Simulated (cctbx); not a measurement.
# What bonding does to the structure factors of TiSe

TiSe (space group P6₃/mmc, No. 194); a = 3.428 Å and c = 6.777 Å. Static structure factors of the conventional cell, from a PBE density from GPAW (a 450 eV cutoff and 6 × 6 × 3 k-points), are set against those of free spherical atoms at the same places. The cell and the atoms were relaxed with PBE first.

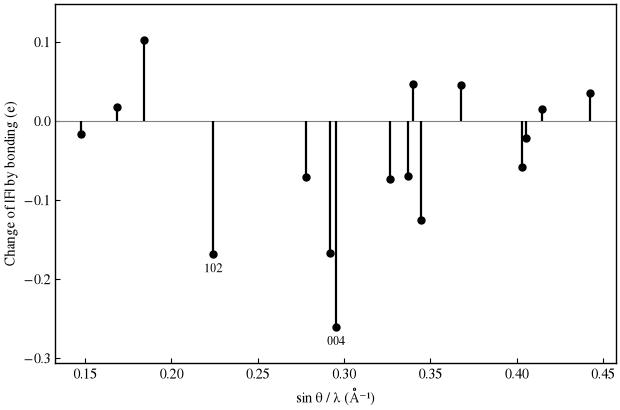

Among the reflections shown the largest change is on 004: |F| goes from 73.47 to 73.20 e, a change of −0.4 %.

```
reflection  d (Å)  free atoms (e)  crystal (e)  change (e)
       002  3.388           23.20        23.18      −0.016
       100  2.969            5.64         5.66       0.018
       101  2.719           47.92        48.02       0.102
       102  2.233           56.55        56.38      −0.169
       103  1.798           41.56        41.49      −0.071
       110  1.714           73.87        73.71      −0.167
       004  1.694           73.47        73.20      −0.261
       112  1.530           19.82        19.74      −0.073
```

The run says nothing on whether this crystal structure is the stable one.

Unless a measurement is named, the values are calculated.

Measured cost of this study's runs, whether or not they are used above (TiSe), on shared hosts:

| program | run | level | atoms | k-mesh | cutoff | hardware | wall time |
| --- | --- | --- | --- | --- | --- | --- | --- |
| GPAW | SCF and density | PBE | 4 | 6×6×3 | 450 eV | 4 MPI ranks of Arm Neoverse N1 | 16 s |
| cctbx | structure factors | – | – | – | – | 1 thread of Arm Neoverse N1 | 0.43 s |

Each time is that of one step. Some steps read the files of earlier runs, which need not all be listed here.
